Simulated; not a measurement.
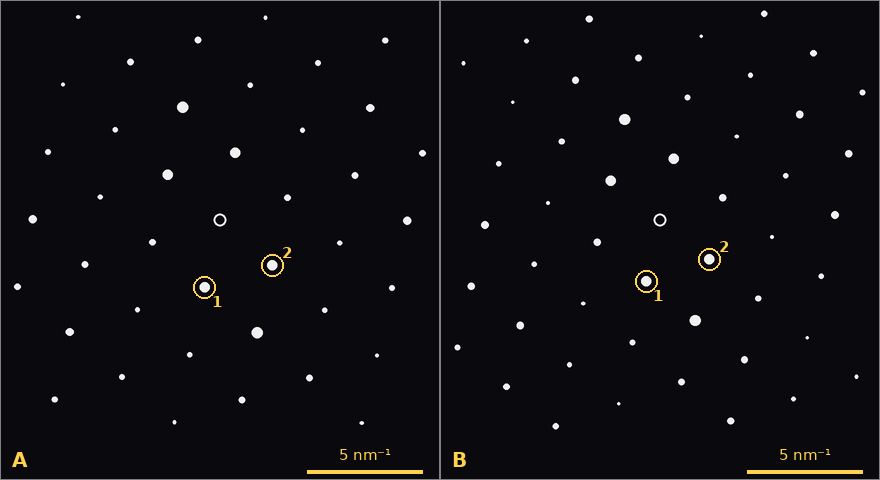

Kinematic electron diffraction patterns (200 kV, B = 0.5 Å², same scale) along [010] of the run's own cell, for the start and the end of one relaxation of Li3Se2 with DFT PBE, scalar-relativistic, plane waves, PAW. k mesh 12×12×12. The start is a generated model structure, and the relaxation ends in the nearest stationary point of its symmetry, not necessarily the ground state. Spot 1 is -1 0 0 and spot 2 is 0 0 1 in both.

Start structure:

```
Li Se
1.0
     1.92739    1.11278    7.98659
    -1.92739    1.11278    7.98659
     0.00000   -2.22556    7.98659
Li Se
3 2
Direct
  0.00000 0.00000 0.00000
  0.21943 0.21943 0.21943
  0.78057 0.78057 0.78057
  0.40517 0.40517 0.40517
  0.59483 0.59483 0.59483
```

Which pattern belongs to the start structure, and which to the relaxed one?

A is the start: its cell gives d(1) = 3.306 Å, d(2) = 3.306 Å and an angle of 61.9°. B is the relaxed structure, with d(1) = 3.636 Å (+10.0 %), d(2) = 3.636 Å (+10.0 %) and 64.1°.

Name reflections whose intensity changes strongly on relaxation.

2 0 2 goes from 14 to 4.9 % of the strongest spot.

Summarise the relaxation behind the change.

The volume changed by -8.2 % to 18.87 Å³ an atom; with the mean shift removed, the atoms moved by up to 0.38 Å relative to the cell; the space group stayed R-3m (No. 166); the free energy fell by 140 meV an atom. Relaxed cell: a = 6.418 Å, b = 6.418 Å, c = 6.418 Å, α = 39.05°, β = 39.05°, γ = 39.05°.

The PBE cell relaxation behind this (5 atoms in its input) took 6.6 min (wall time) on one thread of Intel Xeon Platinum 8488C (Sapphire Rapids), with a peak memory of 0.69 GiB. Command: `dft run input.yaml --threads 1 --pin off --max-ram 2560MiB --backend cpu --events-out ev --progress --plain --runs-dir out`. The host was shared, and the program was a development build.
